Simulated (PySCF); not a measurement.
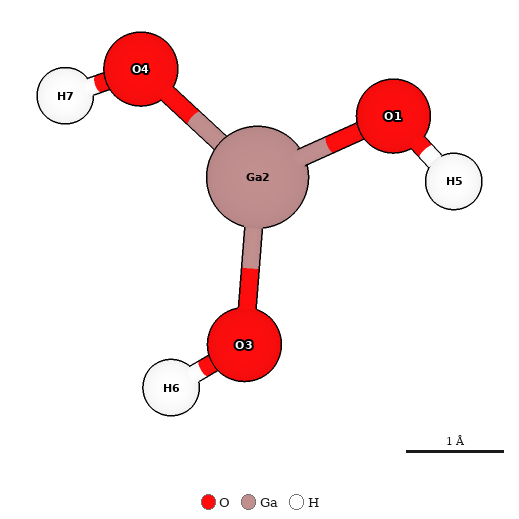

*The starting structure (ball-and-stick view, seen at a tilt; atoms are numbered from 1 in the order of the input). Sticks mark near contacts.*

Bond lengths as drawn: Ga–O 1.73 to 1.75 Å and H–O 0.94 to 0.97 Å.

Geometry relaxation of GaH3O3

GaH3O3, computed with PBE0-D3(BJ)/def2-SVP geometry optimisation, gas phase (PySCF 2.14.0).

Input file
```
{"job": {"xc": "PBE0", "basis": "def2-SVP", "d3": "d3bj", "grid": 2, "kind": "geom", "shake": 0.01}, "charge": 0, "multiplicity": 1}
O     -1.078176    -1.028491     1.206284
Ga    -0.095118    -0.206429     0.048407
O      0.167251     1.503945     0.286131
O      0.605634    -1.139057    -1.250379
H     -1.430223    -0.450901     1.898152
H      0.720259     2.041165    -0.292847
H      1.140993    -0.754235    -1.918595
```

The first line tells a small driver script what to run in PySCF; the rest is the geometry in Å.

Run on 1 CPU thread, shared host.

Command:
```bash
OMP_NUM_THREADS=1 python <driver script> task.json out
```

Output
```
step   0  E = -2151.49426657  max force = 0.021913
step   1  E = -2151.49602351  max force = 0.016137
step   2  E = -2151.49736227  max force = 0.003975
step   3  E = -2151.49750375  max force = 0.000988
step   4  E = -2151.49752958  max force = 0.000410
step   5  E = -2151.49753349  max force = 0.000257
optimisation converged
```

Trajectory as extended XYZ (Å, eV, eV/Å), 6 frames, from step=0 to step=5
```
7
Properties=species:S:1:pos:R:3:forces:R:3 step=0 energy=-58545.14101
O    -1.0782   -1.0285    1.2063   -0.8261  -0.4254   1.0049
Ga   -0.0951   -0.2064    0.0484    0.5412   0.2533  -0.6029
O     0.1673    1.5039    0.2861    0.1508   1.1268   0.1520
O     0.6056   -1.1391   -1.2504   -0.4902  -1.1118   0.3455
H    -1.4302   -0.4509    1.8982    0.1123  -0.1822  -0.2145
H     0.7203    2.0412   -0.2928   -0.1315  -0.3156   0.0587
H     1.1410   -0.7542   -1.9186    0.6435   0.6549  -0.7438
7
Properties=species:S:1:pos:R:3:forces:R:3 step=1 energy=-58545.18882
O    -1.1078   -1.0402    1.2364    0.5597   0.3151  -0.6992
Ga   -0.0723   -0.1826    0.0323   -0.2426  -0.0532   0.3275
O     0.1760    1.5996    0.2651   -0.1270  -0.8298  -0.0977
O     0.6378   -1.1486   -1.3092   -0.1988   0.4328   0.4292
H    -1.4346   -0.4360    1.9088   -0.0299   0.0954   0.0757
H     0.7419    1.9761   -0.4145    0.0617   0.1128  -0.0504
H     1.1644   -0.6083   -1.9093   -0.0231  -0.0731   0.0149
7
Properties=species:S:1:pos:R:3:forces:R:3 step=2 energy=-58545.22525
O    -1.0936   -1.0356    1.2173    0.1115   0.1473  -0.1111
Ga   -0.0766   -0.1819    0.0375   -0.0880  -0.0382   0.1152
O     0.1723    1.5767    0.2604    0.0287  -0.2044  -0.1133
O     0.6287   -1.1333   -1.2896   -0.0029   0.1514   0.0539
H    -1.4215   -0.4306    1.8918   -0.0179  -0.0399   0.0125
H     0.7393    1.9643   -0.4150   -0.0279   0.0550   0.0566
H     1.1568   -0.5998   -1.8928   -0.0034  -0.0712  -0.0138
7
Properties=species:S:1:pos:R:3:forces:R:3 step=3 energy=-58545.22910
O    -1.0893   -1.0305    1.2126   -0.0163   0.0306   0.0338
Ga   -0.0770   -0.1819    0.0377   -0.0033  -0.0206  -0.0006
O     0.1699    1.5692    0.2586    0.0312  -0.0053  -0.0508
O     0.6290   -1.1290   -1.2865    0.0165   0.0370  -0.0101
H    -1.4225   -0.4335    1.8916   -0.0060  -0.0364  -0.0040
H     0.7352    1.9749   -0.4066   -0.0202   0.0271   0.0357
H     1.1600   -0.6094   -1.8979   -0.0019  -0.0324  -0.0041
7
Properties=species:S:1:pos:R:3:forces:R:3 step=4 energy=-58545.22980
O    -1.0884   -1.0298    1.2115   -0.0150  -0.0025   0.0211
Ga   -0.0763   -0.1813    0.0369    0.0129   0.0052  -0.0157
O     0.1691    1.5693    0.2571    0.0069   0.0102  -0.0108
O     0.6306   -1.1284   -1.2860    0.0030  -0.0030  -0.0027
H    -1.4260   -0.4396    1.8935   -0.0012  -0.0120  -0.0029
H     0.7331    1.9869   -0.4010   -0.0077   0.0077   0.0113
H     1.1632   -0.6172   -1.9024    0.0011  -0.0056  -0.0003
7
Properties=species:S:1:pos:R:3:forces:R:3 step=5 energy=-58545.22991
O    -1.0877   -1.0307    1.2102   -0.0017  -0.0073   0.0005
Ga   -0.0754   -0.1807    0.0360    0.0083   0.0132  -0.0069
O     0.1672    1.5704    0.2572   -0.0048  -0.0004   0.0026
O     0.6325   -1.1287   -1.2859   -0.0025  -0.0092   0.0037
H    -1.4277   -0.4436    1.8934   -0.0001  -0.0001  -0.0006
H     0.7308    1.9937   -0.3972   -0.0014   0.0012   0.0000
H     1.1656   -0.6204   -1.9040    0.0022   0.0025   0.0006
```

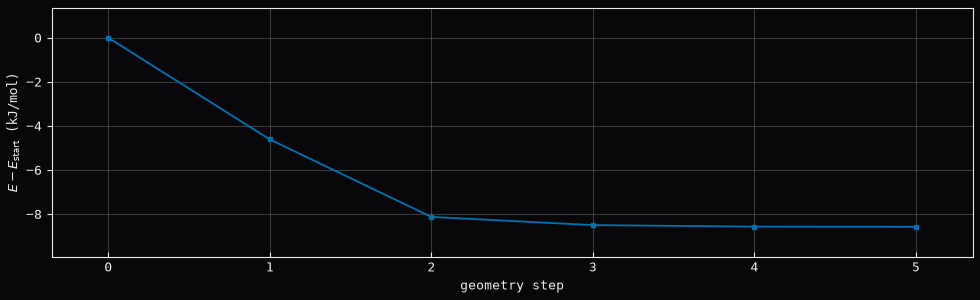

*Progress of the relaxation, step by step (steps are counted from 0).*

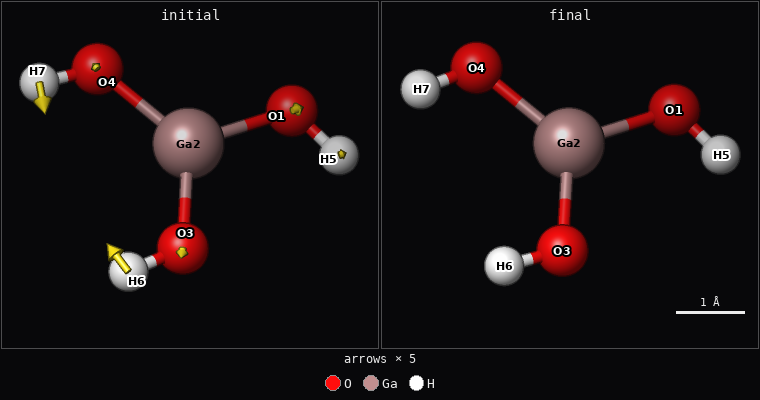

*Before (left) and after (right) the relaxation, at one scale (ball-and-stick view, seen at a tilt). The yellow arrows give the displacements, magnified 5 times.*

The energy falls by 8.58 kJ/mol in 5 geometry steps. The largest force component goes from 1.1 to 0.013 eV/Å. The largest moves after the best rigid fit, 0.11 Å, are those of H6 and H7. By element the largest moves are H 0.11 Å, O 0.05 Å, Ga 0.01 Å. Distances before and after: O1–Ga2 1.727 → 1.768 Å, Ga2–O3 1.747 → 1.782 Å, Ga2–O4 1.746 → 1.774 Å, O4–H7 0.939 → 0.962 Å. Among the angles that change: Ga2–O3–H6 123.4° → 115.3°. (Atoms are counted from 1 in the order of the input.)

Results in brief

```tsv
quantity	value
outcome	converged
total energy	−2151.497533 hartree
dipole moment	2.85 D
point group	Cs
wall time	22 s
peak memory	0.43 GiB
```

Hardware: one thread of Arm Neoverse V1. The machine was shared with other jobs.
